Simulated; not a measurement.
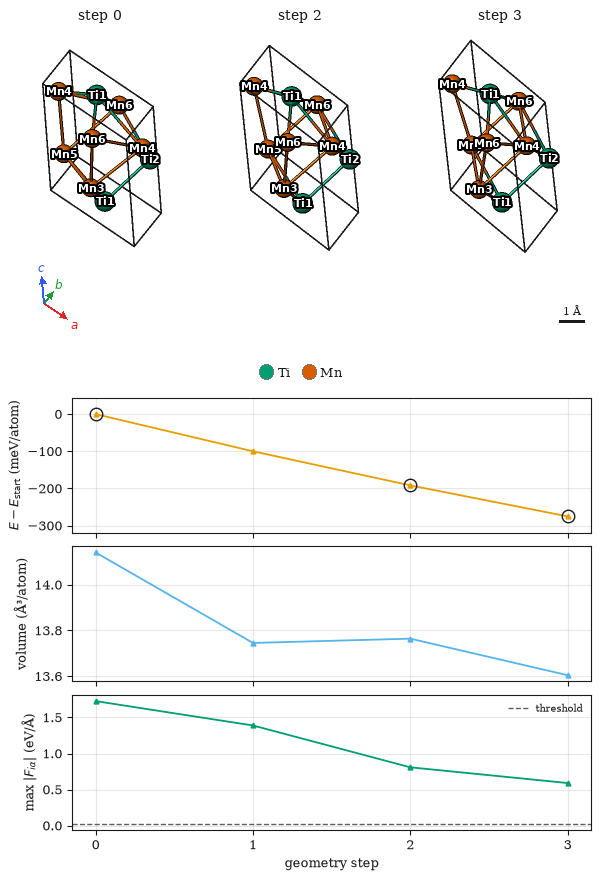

Frames of a relaxation of crystalline TiMn$_{2}$ (a generated structure, set up in P1) (coarse preliminary run), marked on the history of the run. Style: ball-and-stick. Shown: the cell of the calculation, slightly off an axis.

The calculation used DFT PBE, scalar-relativistic, plane waves, PAW. (plane-wave cutoff 420 eV; k-point mesh 6 × 6 × 6; occupations gaussian; smearing width 0.2 eV; collinear spin; cell and atoms relaxed; force threshold 0.025 eV/Å; at most 60 steps)

**What happens along the run?**

The run was cut off at its time limit before the relaxation converged, so the last structure is only a point on the way. Mn5 moves most relative to the cell: 0.38 Å along [3 1 3]. By element the largest moves are Mn 0.38 Å, Ti 0.20 Å. The volume changes by −3.8 %, with a 4.435 → 4.246 Å (−4.3 %), b 4.440 → 4.709 Å (+6.0 %), c 5.128 → 5.066 Å (−1.2 %), α 104.9° → 99.2°, β 105.2° → 112.6°, γ 109.6° → 111.3°. Near-neighbour distances that change, for instance: Ti2–Mn4 2.454 → 2.875 Å, Ti1–Mn3 2.506 → 2.919 Å, Mn5–Mn6 2.994 → 2.604 Å, Ti2–Mn3 2.935 → 2.561 Å. The space group stays P1 (No. 1). The energy falls by 275 meV per atom in 3 geometry steps. Largest force component: 1.7 eV/Å at the start, 0.59 eV/Å at the end. The pressure goes from 4.73 to −3.63 GPa. From step 0 to 2: Mn atoms move most (0.24 Å), volume −2.7 %, energy −192 meV per atom. From step 2 to 3: Mn5 moves most (0.15 Å), volume −1.2 %, energy −83.4 meV per atom.

The PBE cell relaxation behind this (6 atoms in its input) was stopped at its time limit after 9.5 min of wall time on 4 threads of Arm Neoverse V1, with a peak memory of 1.1 GiB. The command was `dft run input.yaml --threads 4 --pin off --max-ram 8192MiB --backend cpu --events-out ev --progress --plain --runs-dir out`. The host was shared, so the time is rough. The program was a development build.
